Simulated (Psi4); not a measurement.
SiCl$_{2}$: single-point calculation

System: SiCl$_{2}$.
Method: CCSD(T)/cc-pVTZ, RHF (Psi4 1.11).

The geometry comes from this level: PBE0-D4/def2-TZVP.

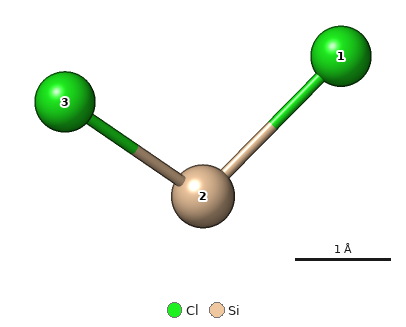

**Figure 1.** The structure (ball-and-stick view, seen at a tilt; atoms are numbered from 1 in the order of the input).

**Input file (cl2si_ase.py)**
```python
import numpy as np
from ase.calculators.psi4 import Psi4
from ase.io import read

atoms = read('cl2si.xyz')
calc = Psi4(atoms=atoms, method='ccsd(t)', basis='cc-pVTZ', memory='1600MB', num_threads=1, charge=0, multiplicity=1, label='cl2si')
calc.psi4.set_options({'puream': True, 'e_convergence': 1e-09, 'd_convergence': 1e-08, 'scf_type': 'pk', 'num_frozen_docc': 15})
atoms.calc = calc

print(f'energy: {atoms.get_potential_energy():.6f} eV')
```

**File cl2si.xyz**
```
3
Cl2Si
Cl     0.293800     1.603800     0.338000
Si    -0.770100    -0.010400    -0.422000
Cl     0.476300    -1.593400     0.084000
```

Run on 1 thread of Intel Xeon @ 2.50GHz (Skylake/Cascade Lake), 64 GiB of memory available, shared host.

Launch command:
```bash
python cl2si_ase.py
```

**Output**
```
=> Loading Basis Set <=

    Name: CC-PVTZ
    Role: ORBITAL
    Keyword: BASIS

         ---------------------------------------------------------
                                   SCF
                              RHF Reference
                        1 Threads,   1525 MiB Core
         ---------------------------------------------------------

  ==> Geometry <==

    Molecular point group: c1
    Full point group: C1

    Geometry (in Angstrom), charge = 0, multiplicity = 1:

       Center              X                  Y                   Z               Mass
    ------------   -----------------  -----------------  -----------------  -----------------
         CL           0.238808399443     1.603057352752     0.307865659739    34.968852682000
         SI          -0.825091600557    -0.011142647248    -0.452134340261    27.976926534650
         CL           0.421308399443    -1.594142647248     0.053865659739    34.968852682000

  Running in c1 symmetry.

  Rotational constants: A =      0.48614  B =      0.09343  C =      0.07837 [cm^-1]
  Rotational constants: A =  14573.97015  B =   2800.85030  C =   2349.34852 [MHz]
  Nuclear repulsion =  168.862006344462912

  Charge       = 0
  Multiplicity = 1
  Electrons    = 48
  Nalpha       = 24
  Nbeta        = 24

  ==> Algorithm <==

  SCF Algorithm Type is PK.
  DIIS enabled.
  MOM disabled.
  Fractional occupation disabled.
  Guess Type is SAD.
  Energy threshold   = 1.00e-09
  Density threshold  = 1.00e-08
  Integral threshold = 1.00e-12

  ==> Primary Basis <==

  Basis Set: CC-PVTZ
    Blend: CC-PVTZ
    Number of shells: 36
    Number of basis functions: 102
    Number of Cartesian functions: 117
    Spherical Harmonics?: true
    Max angular momentum: 3

  ==> Integral Setup <==

  Using in-core PK algorithm.
   Calculation information:
      Number of atoms:                   3
      Number of AO shells:              36
      Number of primitives:            180
      Number of atomic orbitals:       117
      Number of basis functions:       102

      Integral cutoff                 1.00e-12
      Number of threads:                 1

  Performing in-core PK
  Using 27599262 doubles for integral storage.
  We computed 219214 shell quartets total.
  Whereas there are 222111 unique shell quartets.

  ==> DiskJK: Disk-Based J/K Matrices <==

    J tasked:                  Yes
    K tasked:                  Yes
    wK tasked:                  No
    Memory [MiB]:             1144
    Schwarz Cutoff:          1E-12

  Minimum eigenvalue in the overlap matrix is 4.7742136214E-03.
  Reciprocal condition number of the overlap matrix is 1.2134804050E-03.
    Using symmetric orthogonalization.

  ==> Pre-Iterations <==

  SCF Guess: Superposition of Atomic Densities via on-the-fly atomic UHF (no occupation information).

   -------------------------
    Irrep   Nso     Nmo
   -------------------------
     A        102     102
   -------------------------
    Total     102     102
   -------------------------

  ==> Iterations <==

                        Total Energy        Delta E     RMS |[F,P]|

   @RHF iter SAD: -1207.59333386191361   -1.20759e+03   0.00000e+00
   @RHF iter   1: -1208.03109105067324   -4.37757e-01   2.13138e-03 DIIS/ADIIS
   @RHF iter   2: -1208.05070130165882   -1.96103e-02   8.71469e-04 DIIS/ADIIS
   @RHF iter   3: -1208.05484394837390   -4.14265e-03   1.71529e-04 DIIS/ADIIS
   @RHF iter   4: -1208.05515837340317   -3.14425e-04   5.05924e-05 DIIS
   @RHF iter   5: -1208.05520699590807   -4.86225e-05   1.51886e-05 DIIS
   @RHF iter   6: -1208.05521158911210   -4.59320e-06   4.34986e-06 DIIS
   @RHF iter   7: -1208.05521197455278   -3.85441e-07   1.18551e-06 DIIS
   @RHF iter   8: -1208.05521200316002   -2.86072e-08   2.13401e-07 DIIS
   @RHF iter   9: -1208.05521200390854   -7.48514e-10   5.17476e-08 DIIS
   @RHF iter  10: -1208.05521200394583   -3.72893e-11   1.30147e-08 DIIS
   @RHF iter  11: -1208.05521200394742   -1.59162e-12   2.11811e-09 DIIS
  Energy and wave function converged.

  ==> Post-Iterations <==

    Orbital Energies [Eh]
    ---------------------

    Doubly Occupied:

       1A   -104.842147     2A   -104.842135     3A    -68.881580
       4A    -10.568967     5A    -10.568952     6A     -8.035149
       7A     -8.035136     8A     -8.034300     9A     -8.034286
      10A     -8.034016    11A     -8.034002    12A     -6.220303
      13A     -4.321179    14A     -4.320897    15A     -4.319944
      16A     -1.124584    17A     -1.093276    18A     -0.672994
      19A     -0.550859    20A     -0.519403    21A     -0.506633
      22A     -0.474154    23A     -0.458991    24A     -0.374676

    Virtual:

      25A      0.011722    26A      0.116138    27A      0.137868
      28A      0.247851    29A      0.315996    30A      0.317509
      31A      0.319129    32A      0.346432    33A      0.353394
      34A      0.375003    35A      0.387122    36A      0.394504
      37A      0.487223    38A      0.500719    39A      0.513322
      40A      0.533305    41A      0.542182    42A      0.612042
      43A      0.637578    44A      0.666892    45A      0.687237
      46A      0.713261    47A      0.720413    48A      0.794534
      49A      0.816618    50A      0.827112    51A      0.843680
      52A      0.914563    53A      1.128703    54A      1.142506
      55A      1.151583    56A      1.157683    57A      1.179460
      58A      1.232029    59A      1.273223    60A      1.316553
      61A      1.338021    62A      1.390642    63A      1.403815
      64A      1.473809    65A      1.507430    66A      1.526724
      67A      2.233627    68A      2.245537    69A      2.254143
      70A      2.254939    71A      2.274895    72A      2.298048
      73A      2.302183    74A      2.302713    75A      2.312152
      76A      2.347078    77A      2.350077    78A      2.375176
      79A      2.394166    80A      2.397248    81A      2.398504
      82A      2.400021    83A      2.403760    84A      2.438137
      85A      2.447484    86A      2.524083    87A      2.524969
      88A      2.561282    89A      2.581934    90A      2.583751
      91A      2.590807    92A      2.639560    93A      2.745886
      94A      2.797696    95A      2.801345    96A      2.857639
      97A      2.862285    98A      2.990242    99A      3.682247
     100A      4.074672   101A      5.277317   102A      5.351347

    Final Occupation by Irrep:
              A
    DOCC [    24 ]
    NA   [    24 ]
    NB   [    24 ]

  @RHF Final Energy: -1208.05521200394742

   => Energetics <=

    Nuclear Repulsion Energy =            168.8620063444629125
    One-Electron Energy =               -2008.0973100619489742
    Two-Electron Energy =                 631.1800917135387863
    Total Energy =                      -1208.0552120039471902

Computation Completed

Properties will be evaluated at   0.000000,   0.000000,   0.000000 [a0]

Properties computed using the SCF density matrix

 Multipole Moments:

 ------------------------------------------------------------------------------------
     Multipole            Electronic (a.u.)      Nuclear  (a.u.)        Total (a.u.)
 ------------------------------------------------------------------------------------

 L = 1.  Multiply by 2.5417464519 to convert [e a0] to [Debye]
 Dipole X            :          0.2508714           -0.6222808           -0.3714094
 Dipole Y            :          0.0035606           -0.0084037           -0.0048431
 Dipole Z            :          0.1374918           -0.3409979           -0.2035061
 Magnitude           :                                                    0.4235365

 ------------------------------------------------------------------------------------

	total time  =         43 seconds =       0.72 minutes
 MINTS: Wrapper to libmints.

   Calculation information:
      Number of threads:                 1
      Number of atoms:                   3
      Number of AO shells:              36
      Number of SO shells:              36
      Number of primitives:            180
      Number of atomic orbitals:       117
      Number of basis functions:       102

      Number of irreps:                  1
      Integral cutoff                 1.00e-12
      Number of functions per irrep: [ 102 ]

 OEINTS: Overlap, kinetic, potential, dipole, and quadrupole integrals
         stored in file 35.

      Computing two-electron integrals...done
      Computed 13126067 non-zero two-electron integrals.
        Stored in file 33.

	Wfn Parameters:
	--------------------
	Wavefunction         = CCSD_T
	Number of irreps     = 1
	Number of MOs        = 102
	Number of active MOs = 87
	AO-Basis             = NONE
	Semicanonical        = false
	Reference            = RHF
	Print Level          = 1

	IRREP	# MOs	# FZDC	# DOCC	# SOCC	# VIRT	# FZVR
	-----	-----	------	------	------	------	------
	 A	   102	    15	    9	    0	    78	    0
	Transforming integrals...
	IWL integrals will be deleted.
	(OO|OO)...
	Presorting SO-basis two-electron integrals.
	Sorting File: SO Ints (nn|nn) nbuckets = 1
	Constructing frozen core operators
	Starting first half-transformation.
	Sorting half-transformed integrals.
	First half integral transformation complete.
	Starting second half-transformation.
	Two-electron integral transformation complete.
	(OO|OV)...
	Starting second half-transformation.
	Two-electron integral transformation complete.
	(OO|VV)...
	Starting second half-transformation.
	Two-electron integral transformation complete.
	(OV|OO)...
	Starting first half-transformation.
	Sorting half-transformed integrals.
	First half integral transformation complete.
	Starting second half-transformation.
	Two-electron integral transformation complete.
	(OV|OV)...
	Starting second half-transformation.
	Two-electron integral transformation complete.
	(OV|VV)...
	Starting second half-transformation.
	Two-electron integral transformation complete.
	(VV|OO)...
	Starting first half-transformation.
	Sorting half-transformed integrals.
	First half integral transformation complete.
	Starting second half-transformation.
	Two-electron integral transformation complete.
	(VV|OV)...
	Starting second half-transformation.
	Two-electron integral transformation complete.
	(VV|VV)...
	Starting second half-transformation.
	Two-electron integral transformation complete.
	Frozen core energy     =  -1321.19204882431563

	Size of irrep 0 of <ab|cd> integrals:     37.015 (MW) /    296.120 (MB)
	Total:                                    37.015 (MW) /    296.120 (MB)

	Size of irrep 0 of <ia|bc> integrals:      4.271 (MW) /     34.168 (MB)
	Total:                                     4.271 (MW) /     34.168 (MB)

	Size of irrep 0 of tijab amplitudes:       0.493 (MW) /      3.942 (MB)
	Total:                                     0.493 (MW) /      3.942 (MB)

	Nuclear Rep. energy          =    168.86200634446291
	SCF energy                   =  -1208.05521200394742
	One-electron energy          =    -99.89919854015385
	Two-electron energy          =     44.17402901605978
	Reference energy             =  -1208.05521200394674

	total time  =         13 seconds =       0.22 minutes
            **************************
            *                        *
            *        CCENERGY        *
            *                        *
            **************************

    Nuclear Rep. energy (wfn)     =  168.862006344462912
    SCF energy          (wfn)     = -1208.055212003947418
    Reference energy    (file100) = -1208.055212003946735

    Input parameters:
    -----------------
    Wave function   =     CCSD_T
    Reference wfn   =     RHF
    Brueckner       =     No
    Memory (Mbytes) =     1600.0
    Maxiter         =     50
    R_Convergence   =     1.0e-07
    E_Convergence   =     1.0e-09
    Restart         =     Yes
    DIIS            =     Yes
    AO Basis        =     NONE
    ABCD            =     NEW
    Cache Level     =     2
    Cache Type      =     LOW
    Print Level     =     1
    Num. of threads =     1
    # Amps to Print =     10
    Print MP2 Amps? =     No
    Analyze T2 Amps =     No
    Print Pair Ener =     No
    Local CC        =     No
    SCS-MP2         =     False
    SCSN-MP2        =     False
    SCS-CCSD        =     False

MP2 correlation energy -0.4702784124954475
                Solving CC Amplitude Equations
                ------------------------------
  Iter             Energy              RMS        T1Diag      D1Diag    New D1Diag    D2Diag
  ----     ---------------------    ---------   ----------  ----------  ----------   --------
     0        -0.470278412495447    0.000e+00    0.000000    0.000000    0.000000    0.154210
     1        -0.495244670934869    7.054e-02    0.009093    0.025046    0.025046    0.184889
     2        -0.507122206622903    2.528e-02    0.009942    0.026403    0.026403    0.201706
     3        -0.509305598290431    1.170e-02    0.011961    0.033200    0.033200    0.209359
     4        -0.508974670213980    3.368e-03    0.012536    0.035003    0.035003    0.211850
     5        -0.508981102600196    1.122e-03    0.012735    0.035807    0.035807    0.212432
     6        -0.508986374351994    3.840e-04    0.012796    0.036024    0.036024    0.212454
     7        -0.508983252839938    1.200e-04    0.012810    0.036078    0.036078    0.212421
     8        -0.508984765383977    4.106e-05    0.012816    0.036103    0.036103    0.212414
     9        -0.508984649677753    1.328e-05    0.012818    0.036111    0.036111    0.212410
    10        -0.508984413244170    4.524e-06    0.012819    0.036114    0.036114    0.212408
    11        -0.508984518144323    1.553e-06    0.012819    0.036115    0.036115    0.212407
    12        -0.508984538348460    5.043e-07    0.012819    0.036116    0.036116    0.212407
    13        -0.508984560117549    1.565e-07    0.012819    0.036116    0.036116    0.212407
    14        -0.508984561911347    5.576e-08    0.012819    0.036116    0.036116    0.212407
    15        -0.508984561309503    2.232e-08    0.012819    0.036116    0.036116    0.212407
    16        -0.508984560893518    8.857e-09    0.012819    0.036116    0.036116    0.212407

    Iterations converged.

    Largest TIA Amplitudes:
              5   0         0.0341814141
              8   2         0.0207682121
              2   2        -0.0172019788
              3   1         0.0146171723
              7   1        -0.0106536921
              5   4         0.0089073335
              4   6        -0.0071791165
              2  25         0.0064927384
              3  22        -0.0062133310
              8   8        -0.0055537406

    Largest TIjAb Amplitudes:
      8   8   0   0        -0.0870438272
      8   8   1   1        -0.0528871542
      8   8   0  10        -0.0413583387
      8   8  10   0        -0.0413583387
      2   8   0   0         0.0373077624
      8   2   0   0         0.0373077624
      8   8  11  11        -0.0318817778
      8   8   2   2        -0.0293079996
      8   8   1   5         0.0287691674
      8   8   5   1         0.0287691674

    SCF energy       (wfn)                    = -1208.055212003947418
    Reference energy (file100)                = -1208.055212003946735

    Opposite-spin MP2 correlation energy      =   -0.353238040242820
    Same-spin MP2 correlation energy          =   -0.117040372252627
    Singles MP2 correlation energy            =   -0.000000000000000
    MP2 correlation energy                    =   -0.470278412495447
      * MP2 total energy                      = -1208.525490416442153

    Opposite-spin CCSD correlation energy     =   -0.398520392067994
    Same-spin CCSD correlation energy         =   -0.110464168825524
    Singles CCSD correlation energy           =    0.000000000000000
    CCSD correlation energy                   =   -0.508984560893518
      * CCSD total energy                     = -1208.564196564840358

            **************************
            *                        *
            *        CCTRIPLES       *
            *                        *
            **************************

    Wave function   =    CCSD_T
    Reference wfn   =      RHF

    Nuclear Rep. energy (wfn)                =  168.862006344462912
    SCF energy          (wfn)                = -1208.055212003947418
    Reference energy    (file100)            = -1208.055212003946735
    CCSD energy         (file100)            =   -0.508984560893518
    Total CCSD energy   (file100)            = -1208.564196564840358

    Number of ijk index combinations:              165
    Approx. words needed per explicit thread:         1898208
    Number of threads for explicit ijk threading:    1

    MKL num_threads set to 1 for explicit threading.

    (T) energy                                =   -0.023309239928604
      * CCSD(T) total energy                  = -1208.587505804768853
```

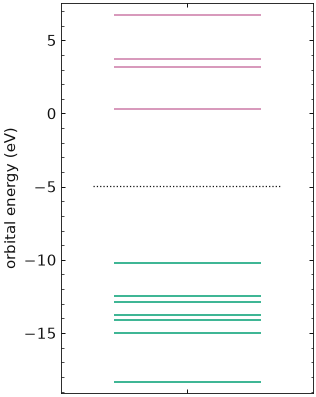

**Figure 2.** Orbital energies near the frontier (SCF reference); the dotted line parts filled from empty levels, and levels within 0.02 eV of each other stand side by side. Highest filled −10.20 eV, lowest empty 0.32 eV, 10.52 eV apart.

**Key numbers**

| quantity | value |
| --- | --- |
| outcome | converged |
| total energy | −1208.587506 hartree |
| SCF energy | −1208.055212 hartree |
| MP2 energy | −1208.525490 hartree |
| CCSD energy | −1208.564197 hartree |
| correlation energy | −0.532294 hartree |
| (T) correction | −0.023309 hartree |
| basis functions | 102 |
| T1 diagnostic | 0.013 |
| HOMO of the SCF reference | −10.20 eV |
| LUMO of the SCF reference | 0.32 eV |
| wall time | 2.3 min |
| peak memory | 0.84 GiB |
